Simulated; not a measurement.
CH4AlNO

```json
{"atom": "N", "x (Å)": "-0.5986", "y (Å)": "1.1166", "z (Å)": "-0.8568"}
{"atom": "Al", "x (Å)": "0.7162", "y (Å)": "0.3785", "z (Å)": "0.0658"}
{"atom": "C", "x (Å)": "0.1484", "y (Å)": "-1.4181", "z (Å)": "0.8090"}
{"atom": "O", "x (Å)": "-0.9864", "y (Å)": "-1.7791", "z (Å)": "0.5500"}
{"atom": "H", "x (Å)": "-0.6032", "y (Å)": "2.0090", "z (Å)": "-1.3403"}
{"atom": "H", "x (Å)": "-1.4969", "y (Å)": "0.6503", "z (Å)": "-0.9630"}
{"atom": "H", "x (Å)": "2.1188", "y (Å)": "1.0889", "z (Å)": "0.2412"}
{"atom": "H", "x (Å)": "0.7939", "y (Å)": "-2.1032", "z (Å)": "1.4382"}
```

All numbers below come from RKS B3LYP-D4/def2-SVP.

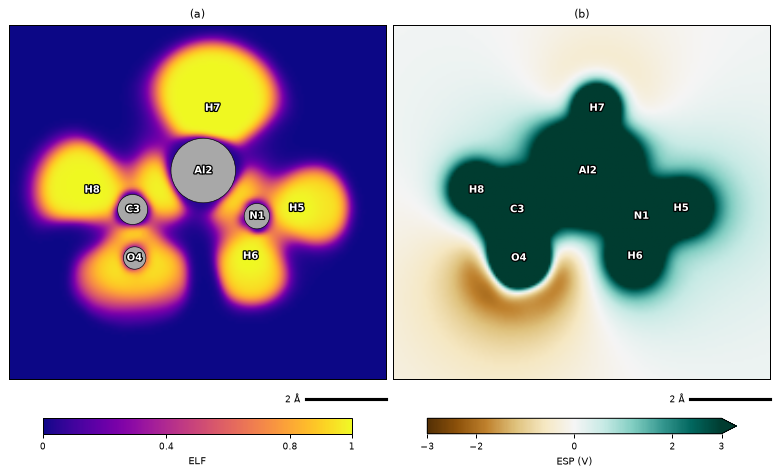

Figure 1. (a) ELF; (b) electrostatic potential on the molecular plane. Grey discs cover the atomic cores in the ELF map.

### Interpret the plot.

- The section cuts through N, Al, C, O and H sites.
- C–O (1.22 Å): the ELF peaks at about 0.90 between the atoms; a short, multiple covalent bond.
- Al–N (1.77 Å): the ELF peaks at about 0.90 in the valence shell of N, 0.7 Å from its nucleus, and is about 0.60 at the midpoint.
- C–Al (2.03 Å): the ELF peaks at about 1 between the atoms, as expected for a polar covalent bond.
- N–H (1.01 Å): the ELF climbs to about 1 towards the hydrogen, as it does in any bond to H; an ordinary covalent bond to hydrogen.
- C–H (1.13 Å): the ELF climbs to about 1 towards the hydrogen (an ordinary covalent bond to hydrogen).
- The ELF also peaks beside O4, away from the bonds: lone-pair regions.
- In this plane, outside the dense part of the molecule, the potential is most negative (−2.0 V) near O4.

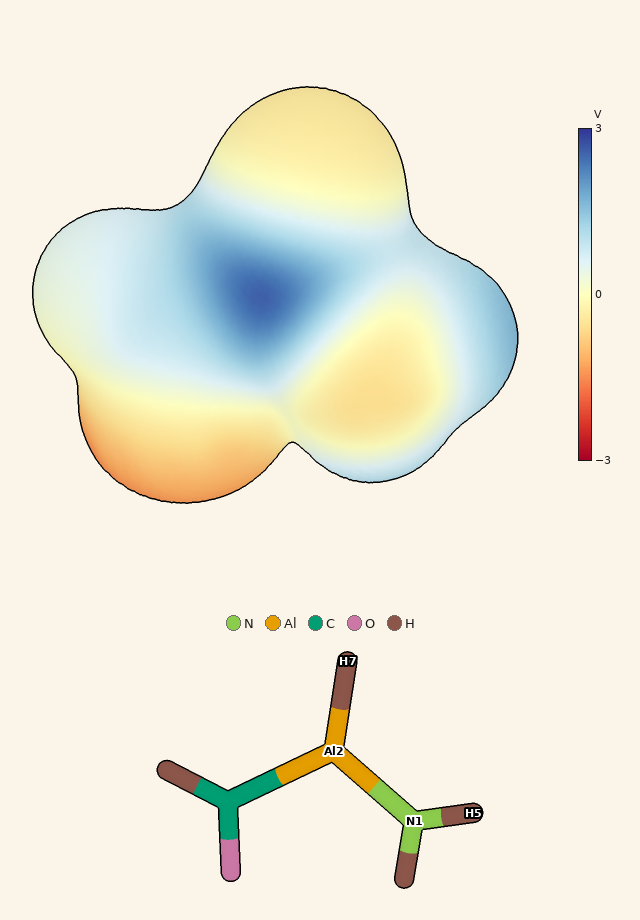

Figure 2. The electrostatic potential painted on the density surface at 0.002 e/bohr³, seen at a tilt; the colour scale runs from red (negative) to blue (positive). The bare structure is drawn below in the same view.

### Which sites attract a positive test charge, and which a negative one?

A positive charge is drawn to the negative regions and a negative charge to the positive ones. The most negative region (about −1.6 V) lies over O4, the most positive (about +2.5 V) over Al2. O4 is a likely acceptor of a hydrogen bond.

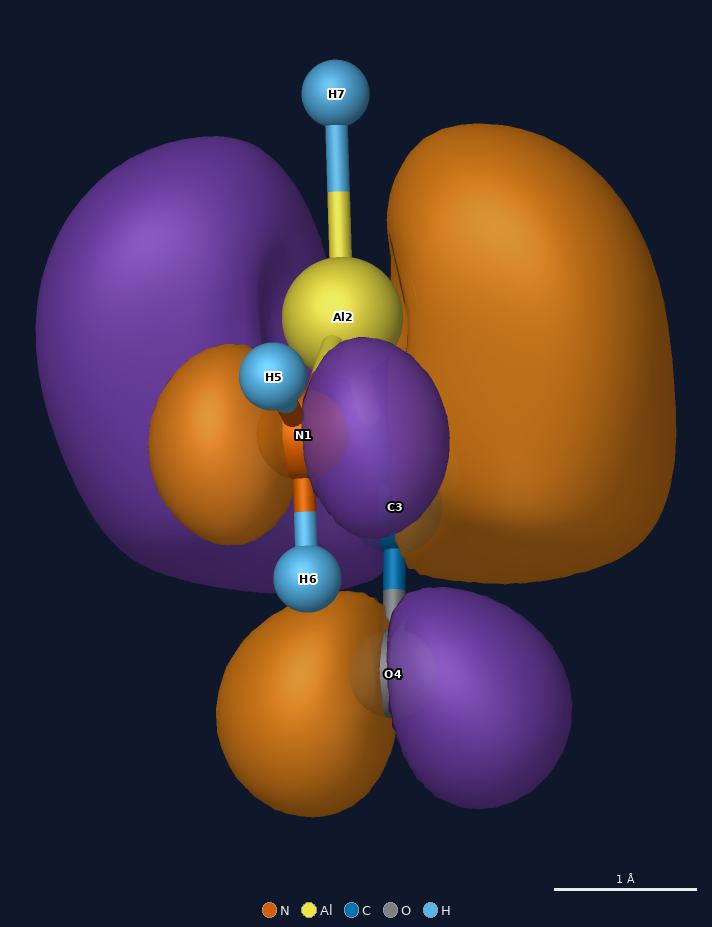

Figure 3. The LUMO at ±0.08 Å⁻³ᐟ² (orange and purple are the two phases), seen at an oblique angle.

### Describe this orbital and give its energy.

It lies mainly on Al2 (about 35 %), C3 (about 30 %) and O4 (about 25 %); it changes sign across the molecular plane (π type); π-bonding across Al2–C3; π-antibonding (a node) across C3–O4. Its energy is −1.90 eV.

Time and hardware: the B3LYP-D4/def2-SVP relaxation behind this (8 atoms in its input) took 30 s (wall time) on one thread of Intel Xeon 6975P-C (Granite Rapids), with a peak memory of 0.17 GiB. Command: `dft run input.yaml --threads 1 --pin off --max-ram 2048MiB --backend cpu --events-out ev --progress --plain --runs-dir out`. The host was shared with other jobs. The program was a development build.
